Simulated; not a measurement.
C3H5FOS2 (SMILES O=CCSSCF)

Input

```
crystal:
  periodic: [false, false, false]
  atoms:
    - symbol: C
      position_ang: [1.515475, -1.429628, 2.488989]
    - symbol: C
      position_ang: [0.292805, -0.886914, 3.189915]
    - symbol: C
      position_ang: [-2.004596, 0.515545, 0.766738]
    - symbol: F
      position_ang: [-2.258308, -0.779694, 1.100706]
    - symbol: O
      position_ang: [1.548435, -2.494683, 1.941683]
    - symbol: S
      position_ang: [0.057178, 0.890101, 2.895863]
    - symbol: S
      position_ang: [-0.250338, 0.924579, 0.852726]
    - symbol: H
      position_ang: [2.406188, -0.749533, 2.524863]
    - symbol: H
      position_ang: [-0.599780, -1.462791, 2.910899]
    - symbol: H
      position_ang: [0.449694, -0.965979, 4.281396]
    - symbol: H
      position_ang: [-2.567058, 1.179485, 1.441481]
    - symbol: H
      position_ang: [-2.298422, 0.694962, -0.282214]
basis:
  gaussian:
    orbitals: def2-SVPD
hamiltonian:
  xc: pbe0
output:
  forces: true
  orbitals: {seedname: orbitals}
```

Launched as:

```sh
dft run input.yaml --threads 4 --pin off --max-ram 7830MiB --events-out events.jsonl --progress --plain --runs-dir runs
```

Geometry: PBE0-D3(BJ)/def2-SVP.

The calculation used isolated molecule in a Gaussian basis; Kohn-Sham density functional theory, functional PBE0.

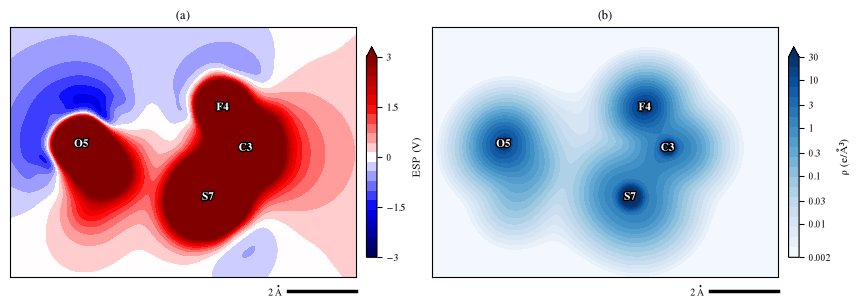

Figure 1. (a) molecular electrostatic potential; (b) electron density on the plane of atoms F4, C3 and S7.

Interpret the plot.

Answer.
- Atoms in the plane: C, F, O and S.
- C–F (1.36 Å): ρ at the midpoint is about 2.2 e/Å³, with its minimum of 1.7 e/Å³ about 0.5 Å from C.
- C–S (1.80 Å): ρ at the midpoint is about 1.3 e/Å³.
- In this plane, outside the dense part of the molecule, the potential is most negative (−1.7 V) near O5.

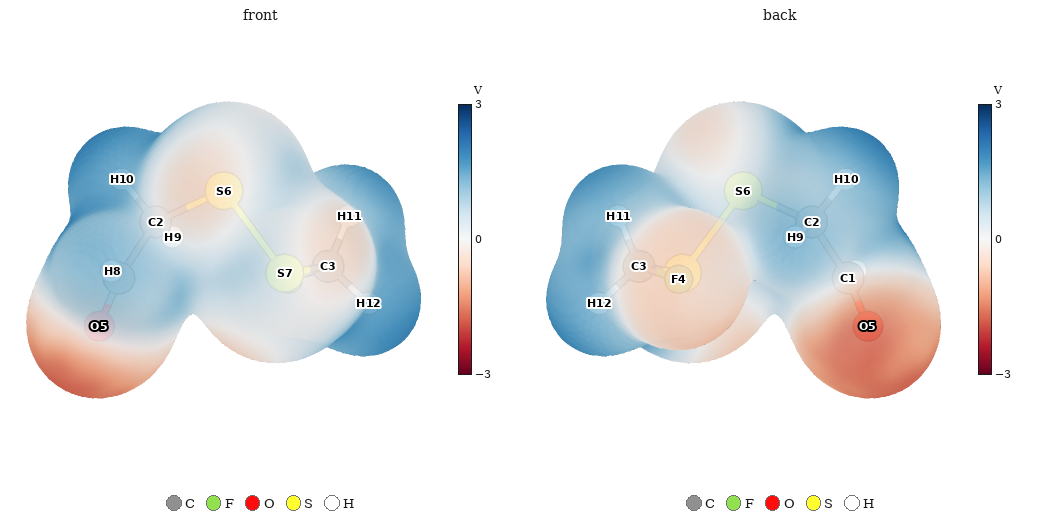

Figure 2. The electrostatic potential painted on the density surface at 0.004 e/bohr³, seen from the front and from behind; red is negative and blue positive.

Describe the electrostatic potential map.

Answer. The most negative region (about −1.7 V) lies over O5, the most positive (about +2.0 V) over C1 and H10. O5 is a likely acceptor of a hydrogen bond.

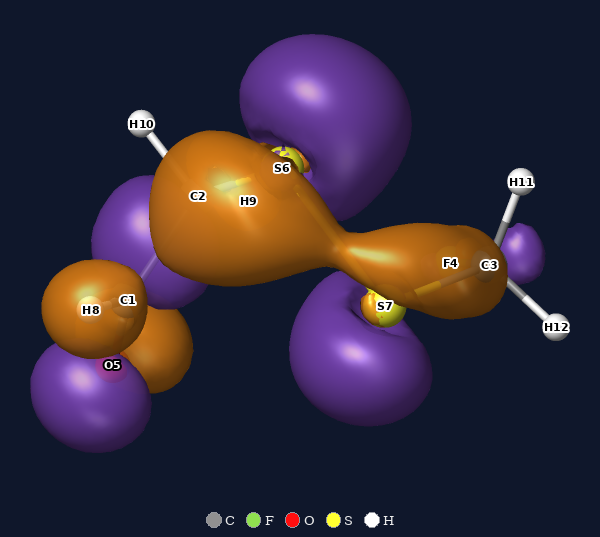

Figure 3. The HOMO at ±0.1 Å⁻³ᐟ² (orange and purple are the two phases), seen across its widest extent.

Where does this orbital lie, and at what energy?

Answer. By Hirshfeld shares it lies mainly on S6 (about 40 %), S7 (about 20 %), O5 (about 15 %), C2 (about 5 %) and C1 (about 5 %). Its energy is −7.40 eV.

Cost: the run behind this (12 atoms in its input) took 5.4 s of wall time on 4 threads of Arm Neoverse V1. The host was shared with other jobs. The program was a development build.
